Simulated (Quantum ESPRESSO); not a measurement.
# Carriers in LaSb (invented, zincblende type)

Aim: where do the bands of LaSb (invented, zincblende type) have their extrema, how heavy are electrons and holes, and what Seebeck coefficient follows?

Method: DFT PBE, scalar-relativistic, plane waves, GBRV ultrasoft pseudopotentials, in Quantum ESPRESSO 7.5.

## (1) Starting point

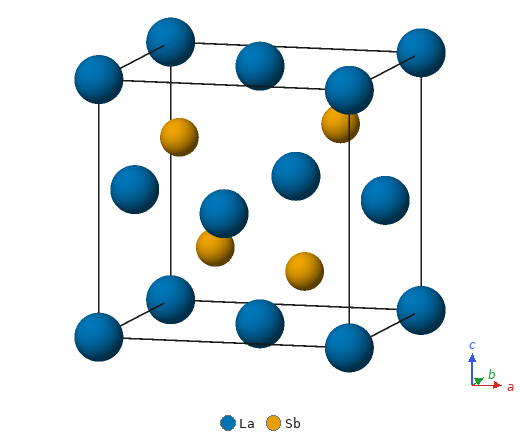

The cell as given, slightly off an axis (lanthanum blue, antimony orange). This picture shows the conventional cell, with its axes. Some periodic images of atoms are drawn too.

## (2) A first look on a coarse mesh

A cheap first run: it tells metal from semiconductor and sets the mesh and the occupations of what follows.

The input, probe.in:

```
 &control
    calculation='scf',
    prefix='x',
    outdir='./tmp',
    pseudo_dir='./pseudo',
    tprnfor=.true.,
    tstress=.true.,
    verbosity='high',
 /
 &system
    ibrav=0,
    nat=2,
    ntyp=2,
    ecutwfc=40.0,
    ecutrho=240.0,
    occupations='smearing',
    smearing='gaussian',
    degauss=0.01,
 /
 &electrons
    conv_thr=1.0d-07,
    mixing_beta=0.7,
    electron_maxstep=100,
 /
ATOMIC_SPECIES
 La    138.9055  La.upf
 Sb    121.7600  Sb.upf
CELL_PARAMETERS angstrom
     0.000000000    4.029900000    4.029900000
     4.029900000    0.000000000    4.029900000
     4.029900000    4.029900000    0.000000000
ATOMIC_POSITIONS crystal
 La     0.000000000   0.000000000   0.000000000
 Sb     0.250000000   0.250000000   0.250000000
K_POINTS automatic
 4 4 4 0 0 0
```

Started as:

```sh
$ OMP_NUM_THREADS=1 mpirun -n 4 pw.x -nk 4 -in probe.in > probe.out
```

Log:

```text
Program PWSCF v.7.5

     This program is part of the open-source Quantum ESPRESSO suite
     for quantum simulation of materials; please cite
         "P. Giannozzi et al., J. Phys.:Condens. Matter 21 395502 (2009);
         "P. Giannozzi et al., J. Phys.:Condens. Matter 29 465901 (2017);
         "P. Giannozzi et al., J. Chem. Phys. 152 154105 (2020);
     in publications or presentations arising from this work. More details at

     Message from routine setup:
     using ibrav=0 with symmetry is DISCOURAGED, use correct ibrav instead

     G-vector sticks info
     --------------------
     sticks:   dense  smooth     PW     G-vecs:    dense   smooth      PW
     Sum        1915    1285    367                55369    30395    4645

     Using Slab Decomposition

     bravais-lattice index     =            0
     lattice parameter (alat)  =      10.7698  a.u.
     unit-cell volume          =     883.3024 (a.u.)^3
     number of atoms/cell      =            2
     number of atomic types    =            2
     number of electrons       =        26.00
     number of Kohn-Sham states=           17
     kinetic-energy cutoff     =      40.0000  Ry
     charge density cutoff     =     240.0000  Ry
     scf convergence threshold =      1.0E-07
     mixing beta               =       0.7000
     number of iterations used =            8  plain     mixing
     Exchange-correlation=  SLA  PW   PBX  PBC
                           (   1   4   3   4   0   0   0)

     celldm(1)=  10.769812  celldm(2)=   0.000000  celldm(3)=   0.000000
     celldm(4)=   0.000000  celldm(5)=   0.000000  celldm(6)=   0.000000

     crystal axes: (cart. coord. in units of alat)
               a(1) = (   0.000000   0.707107   0.707107 )
               a(2) = (   0.707107   0.000000   0.707107 )
               a(3) = (   0.707107   0.707107   0.000000 )

     reciprocal axes: (cart. coord. in units 2 pi/alat)
               b(1) = ( -0.707107  0.707107  0.707107 )
               b(2) = (  0.707107 -0.707107  0.707107 )
               b(3) = (  0.707107  0.707107 -0.707107 )

     PseudoPot. # 1 for La read from file:
     ./pseudo/La.upf
     Pseudo is Ultrasoft + core correction, Zval = 11.0
     Using radial grid of  995 points,  8 beta functions with:
                l(1) =   0
                l(2) =   0
                l(3) =   1
                l(4) =   1
                l(5) =   2
                l(6) =   2
                l(7) =   3
                l(8) =   3
     Q(r) pseudized with  8 coefficients,  rinner =    1.700   1.700   1.700
                                                       1.700   1.700   1.700
                                                       1.700

     PseudoPot. # 2 for Sb read from file:
     ./pseudo/Sb.upf
     Pseudo is Ultrasoft + core correction, Zval = 15.0
     Using radial grid of  891 points,  6 beta functions with:
                l(1) =   0
                l(2) =   0
                l(3) =   1
                l(4) =   1
                l(5) =   2
                l(6) =   2
     Q(r) pseudized with  8 coefficients,  rinner =    1.350   1.350   1.350
                                                       1.350   1.350

     atomic species   valence    mass     pseudopotential
     La               11.00   138.90550     La( 1.00)
     Sb               15.00   121.76000     Sb( 1.00)

     24 Sym. Ops. (no inversion) found

                                    s                        frac. trans.

      isym =  1     identity

 cryst.   s( 1) = (     1          0          0      )
                  (     0          1          0      )
                  (     0          0          1      )

 cart.    s( 1) = (  1.0000000 -0.0000000  0.0000000 )
                  ( -0.0000000  1.0000000  0.0000000 )
                  ( -0.0000000  0.0000000  1.0000000 )

      isym =  2     180 deg rotation - cart. axis [0,0,1]

 cryst.   s( 2) = (     0          1         -1      )
                  (     1          0         -1      )
                  (     0          0         -1      )

 cart.    s( 2) = ( -1.0000000  0.0000000  0.0000000 )
                  (  0.0000000 -1.0000000  0.0000000 )
                  (  0.0000000 -0.0000000  1.0000000 )

      isym =  3     180 deg rotation - cart. axis [0,1,0]

 cryst.   s( 3) = (     0         -1          1      )
                  (     0         -1          0      )
                  (     1         -1          0      )

 cart.    s( 3) = ( -1.0000000 -0.0000000 -0.0000000 )
                  (  0.0000000  1.0000000 -0.0000000 )
                  (  0.0000000  0.0000000 -1.0000000 )

      isym =  4     180 deg rotation - cart. axis [1,0,0]

 cryst.   s( 4) = (    -1          0          0      )
                  (    -1          0          1      )
                  (    -1          1          0      )

 cart.    s( 4) = (  1.0000000  0.0000000 -0.0000000 )
                  ( -0.0000000 -1.0000000 -0.0000000 )
                  ( -0.0000000 -0.0000000 -1.0000000 )

      isym =  5     120 deg rotation - cart. axis [-1,-1,-1]

 cryst.   s( 5) = (     0          0          1      )
[...]
cart.    s( 5) = (  0.0000000  1.0000000 -0.0000000 )
[...]
isym =  6     120 deg rotation - cart. axis [-1,1,1]

 cryst.   s( 6) = (     1         -1          0      )
[...]
cart.    s( 6) = ( -0.0000000 -1.0000000 -0.0000000 )
[...]
isym =  7     120 deg rotation - cart. axis [1,1,-1]

 cryst.   s( 7) = (    -1          1          0      )
[...]
cart.    s( 7) = ( -0.0000000  1.0000000  0.0000000 )
[...]
isym =  8     120 deg rotation - cart. axis [1,-1,1]

 cryst.   s( 8) = (     0          0         -1      )
[...]
cart.    s( 8) = (  0.0000000 -1.0000000  0.0000000 )
[...]
isym =  9     120 deg rotation - cart. axis [1,1,1]

 cryst.   s( 9) = (     0          1          0      )
[...]
cart.    s( 9) = ( -0.0000000  0.0000000  1.0000000 )
[...]
isym = 10     120 deg rotation - cart. axis [-1,1,-1]

 cryst.   s(10) = (    -1          0          1      )
[...]
cart.    s(10) = (  0.0000000 -0.0000000  1.0000000 )
[...]
isym = 11     120 deg rotation - cart. axis [1,-1,-1]

 cryst.   s(11) = (     1          0         -1      )
[...]
cart.    s(11) = (  0.0000000  0.0000000 -1.0000000 )
[...]
Davidson diagonalization with overlap

---- Real-time Memory Report at c_bands before calling an iterative solver
           200 MiB given to the printing process from OS
            59 MiB allocation reported by mallinfo(arena+hblkhd)
------------------
     ethr =  2.08E-08,  avg # of iterations =  4.1

     negative rho (up, down):  5.171E-02 0.000E+00

     End of self-consistent calculation

          k = 0.0000 0.0000 0.0000 (  3767 PWs)   bands (ev):

   -30.3711 -23.8597 -23.8597 -23.8597 -23.8549 -23.8549 -13.8889 -13.8889
   -13.8889  -4.1955   2.5830   2.5830   2.5830   4.3542   4.5904   4.5917
     5.1702

     occupation numbers
     1.0000   1.0000   1.0000   1.0000   1.0000   1.0000   1.0000   1.0000
     1.0000   1.0000   1.0000   1.0000   1.0000   0.0000   0.0000   0.0000
     0.0000

          k = 0.1768 0.1768-0.1768 (  3756 PWs)   bands (ev):

   -30.3709 -23.8596 -23.8596 -23.8593 -23.8549 -23.8549 -13.9017 -13.8907
   -13.8907  -4.1006   2.2882   2.6855   2.6855   4.5155   4.5802   4.5911
     4.5922

     occupation numbers
     1.0000   1.0000   1.0000   1.0000   1.0000   1.0000   1.0000   1.0000
     1.0000   1.0000   1.0000   1.0000   1.0000   0.0000   0.0000   0.0000
     0.0000

          k =-0.3536-0.3536 0.3536 (  3798 PWs)   bands (ev):

   -30.3707 -23.8596 -23.8596 -23.8589 -23.8549 -23.8549 -13.9144 -13.8925
   -13.8925  -4.0056   2.2065   2.7757   2.7757   4.5445   4.5623   4.5844
     4.5859

     occupation numbers
     1.0000   1.0000   1.0000   1.0000   1.0000   1.0000   1.0000   1.0000
     1.0000   1.0000   1.0000   1.0000   1.0000   0.0000   0.0000   0.0000
     0.0000

          k = 0.3536 0.0000 0.0000 (  3767 PWs)   bands (ev):

   -30.3708 -23.8596 -23.8596 -23.8592 -23.8549 -23.8549 -13.9022 -13.8931
   -13.8931  -4.0690   2.1523   2.7865   2.7865   4.5246   4.5741   4.5796
     4.5908

     occupation numbers
     1.0000   1.0000   1.0000   1.0000   1.0000   1.0000   1.0000   1.0000
     1.0000   1.0000   1.0000   1.0000   1.0000   0.0000   0.0000   0.0000
     0.0000

          k =-0.1768-0.5303 0.5303 (  3775 PWs)   bands (ev):

[...]
4.5880

     occupation numbers
[...]
0.0000

          k = 0.0000-0.3536 0.3536 (  3775 PWs)   bands (ev):

[...]
4.5777

     occupation numbers
[...]
0.0000

          k =-0.7071 0.0000 0.0000 (  3812 PWs)   bands (ev):

   -30.3706 -23.8594 -23.8594 -23.8588 -23.8549 -23.8549 -13.9154 -13.8974
   -13.8974  -3.9425   1.9810   3.0722   3.0722   4.5225   4.5663   4.5865
     4.6517

     occupation numbers
     1.0000   1.0000   1.0000   1.0000   1.0000   1.0000   1.0000   1.0000
     1.0000   1.0000   1.0000   1.0000   1.0000   0.0000   0.0000   0.0000
     0.0000

          k =-0.7071 0.3536 0.0000 (  3736 PWs)   bands (ev):

   -30.3706 -23.8595 -23.8594 -23.8588 -23.8549 -23.8549 -13.9120 -13.9008
   -13.8975  -3.9429   2.3862   2.5151   3.0785   4.5144   4.5592   4.5717
     4.5776

     occupation numbers
     1.0000   1.0000   1.0000   1.0000   1.0000   1.0000   1.0000   1.0000
     1.0000   1.0000   1.0000   1.0000   1.0000   0.0000   0.0000   0.0000
     0.0000

     the Fermi energy is     3.6909 ev

!    total energy              =    -287.57393898 Ry
     estimated scf accuracy    <       0.00000007 Ry
     smearing contrib. (-TS)   =      -0.00000000 Ry
     internal energy E=F+TS    =    -287.57393898 Ry

     The total energy is F=E-TS. E is the sum of the following terms:
     one-electron contribution =    -159.62413640 Ry
     hartree contribution      =      86.57973820 Ry
     xc contribution           =     -92.99952452 Ry
     ewald contribution        =    -121.53001626 Ry

     convergence has been achieved in   9 iterations

     negative rho (up, down):  5.171E-02 0.000E+00

     Forces acting on atoms (cartesian axes, Ry/au):

     atom    1 type  1   force =     0.00000000    0.00000000    0.00000000
     atom    2 type  2   force =     0.00000000    0.00000000    0.00000000
     The non-local contrib.  to forces
     atom    1 type  1   force =    -0.00000000   -0.00000000    0.00000000
     atom    2 type  2   force =    -0.00000000   -0.00000000    0.00000000
     The ionic contribution  to forces
     atom    1 type  1   force =     0.00000000    0.00000000    0.00000000
     atom    2 type  2   force =     0.00000000   -0.00000000    0.00000000
     The local contribution  to forces
     atom    1 type  1   force =     0.00000000    0.00000000    0.00000000
     atom    2 type  2   force =    -0.00000000   -0.00000000   -0.00000000
     The core correction contribution to forces
     atom    1 type  1   force =     0.00000000    0.00000000    0.00000000
     atom    2 type  2   force =    -0.00000000   -0.00000000   -0.00000000
     The Hubbard contrib.    to forces
     atom    1 type  1   force =     0.00000000    0.00000000    0.00000000
     atom    2 type  2   force =     0.00000000    0.00000000    0.00000000
     The SCF correction term to forces
     atom    1 type  1   force =    -0.00000000    0.00000000   -0.00000000
     atom    2 type  2   force =     0.00000000    0.00000000    0.00000000

     Total force =     0.000000     Total SCF correction =     0.000000

     Computing stress (Cartesian axis) and pressure

     negative rho (up, down):  5.171E-02 0.000E+00
          total   stress  (Ry/bohr**3)                   (kbar)     P=      -53.65
  -0.00036469   0.00000000   0.00000000          -53.65        0.00        0.00
  -0.00000000  -0.00036469  -0.00000000           -0.00      -53.65       -0.00
   0.00000000  -0.00000000  -0.00036469            0.00       -0.00      -53.65

     kinetic stress (kbar)   5895.56      0.00     -0.00
                                0.00   5895.56      0.00
                               -0.00      0.00   5895.56

     local   stress (kbar)  -1906.04      0.00      0.00
                                0.00  -1906.04      0.00
                                0.00      0.00  -1906.04

     nonloc. stress (kbar)    101.91     -0.00      0.00
                               -0.00    101.91     -0.00
                                0.00     -0.00    101.91

     hartree stress (kbar)   4806.33      0.00      0.00
                                0.00   4806.33      0.00
                                0.00      0.00   4806.33

     exc-cor stress (kbar)   8478.18     -0.00      0.00
                               -0.00   8478.18     -0.00
                                0.00     -0.00   8478.18

     corecor stress (kbar) -10683.05     -0.00      0.00
                               -0.00 -10683.05     -0.00
                                0.00     -0.00 -10683.05

     ewald   stress (kbar)  -6746.53      0.00      0.00
                                0.00  -6746.53      0.00
                                0.00      0.00  -6746.53

     hubbard stress (kbar)      0.00      0.00      0.00
                                0.00      0.00      0.00
[...]
DFT-D   stress (kbar)      0.00      0.00      0.00
[...]
XDM     stress (kbar)      0.00      0.00      0.00
[...]
dft-nl  stress (kbar)      0.00      0.00      0.00
                                0.00      0.00      0.00
                                0.00      0.00      0.00

     TS-vdW  stress (kbar)      0.00      0.00      0.00
                                0.00      0.00      0.00
                                0.00      0.00      0.00

     MDB     stress (kbar)      0.00      0.00      0.00
                                0.00      0.00      0.00
                                0.00      0.00      0.00

     3D-RISM stress (kbar)      0.00      0.00      0.00
                                0.00      0.00      0.00
                                0.00      0.00      0.00

     Writing all to output data dir ./tmp/x.save/ :
     XML data file, charge density, pseudopotentials, collected wavefunctions

   JOB DONE.
```

Elapsed: 11 s, on 4 MPI ranks of Arm Neoverse V1, shared host; peak memory 0.2 GiB.

This step gave:

```yaml
free_energy: -3912.6428 eV
energy_per_atom: -1956.3214 eV
volume_per_atom: 65.45 Å³
pressure: -5.365 GPa
gap_on_the_ground_state_mesh: 1.276 eV
```

The cell starts stretched (-5.4 GPa), and the mesh shows a gap of 1.28 eV.

(Part 1 of 6 ends here.)

[Launcher and loader lines and one remark on files are left out of these logs.]

[Logs are printed without paths, hosts, clocks, repeated set-up lines and the standing remarks that a program may print on its own settings, such as how far it seeks lower states.]

[Hosts, paths, dates, database ids (printed as entryN), source tags and the programs' standing remarks are cut or masked in the printed files.]
